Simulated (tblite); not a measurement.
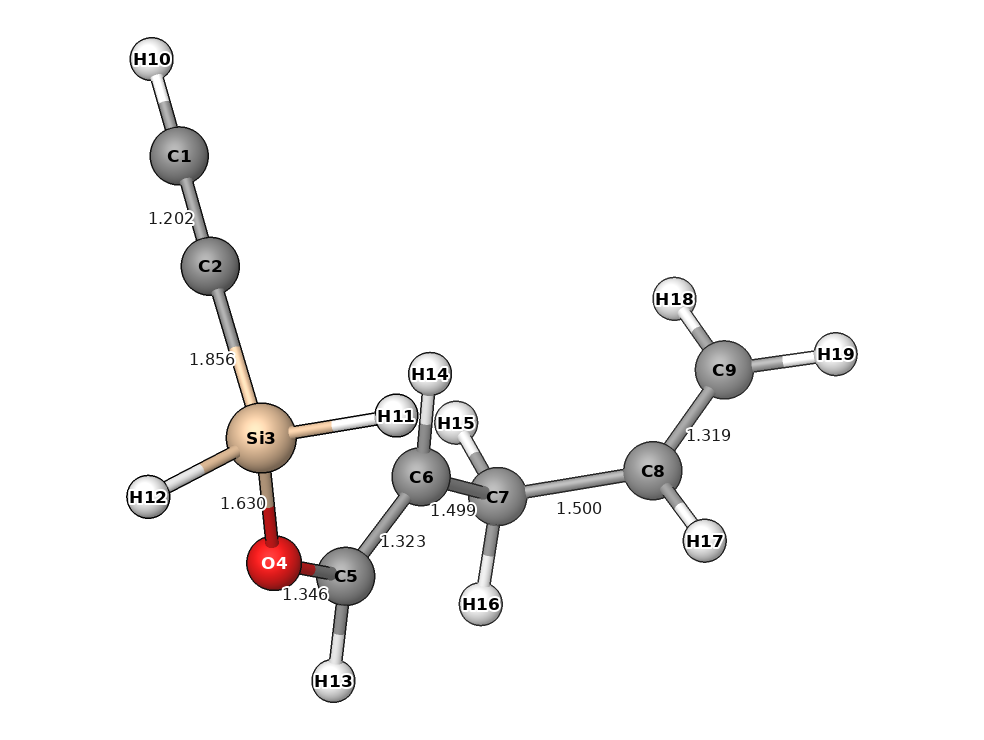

Bond lengths are marked in Å; every bond is drawn as one stick. The computed structure is the end point of a GFN2-xTB optimisation. A GFN2-xTB frequency run at this geometry shows a minimum.

Question: Which of the marked bonds are single, double, triple or aromatic?

Answer: C1–C2 triple; C2–Si3 single; Si3–O4 single; O4–C5 single; C5–C6 double; C6–C7 single; C7–C8 single; C8–C9 double.

Question: Give the structure as SMILES.

Answer: C#C[SiH2]O/C=C/CC=C

Timing: the GFN2-xTB harmonic vibrations run behind this (19 atoms in its input) took 2.2 s of wall time on one thread of Intel Xeon at 2.7 GHz, with a peak memory of 0.18 GiB. The host was shared, so the time is rough.
